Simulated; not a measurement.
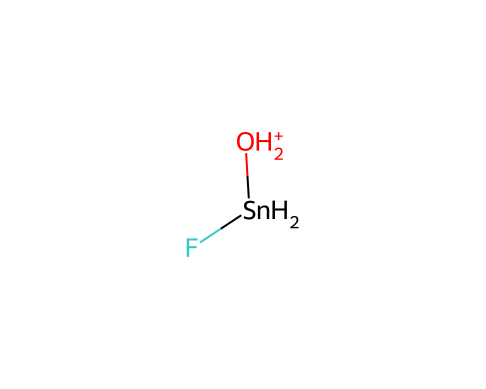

The drawing above gives the connectivity. State: charge +1, singlet. Computed geometry: PBE0-D4/def2-TZVP optimisation. No frequency run is at hand to confirm it as a minimum.

What does the molecule look like in three dimensions?

Formula FH₄OSn⁺. SMILES: `[OH2+][SnH2][F]`. This geometry has Cs symmetry.

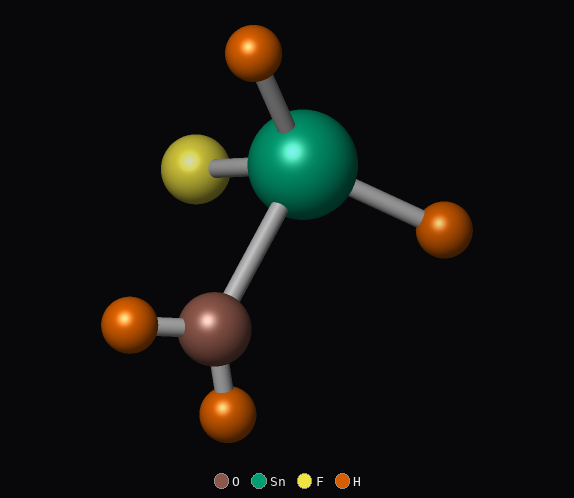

The PBE0-D4/def2-TZVP relaxation behind this (7 atoms in its input) took 20 s (wall time) on 2 threads of Arm Neoverse V1. The host was shared with other jobs. The program was a development build.
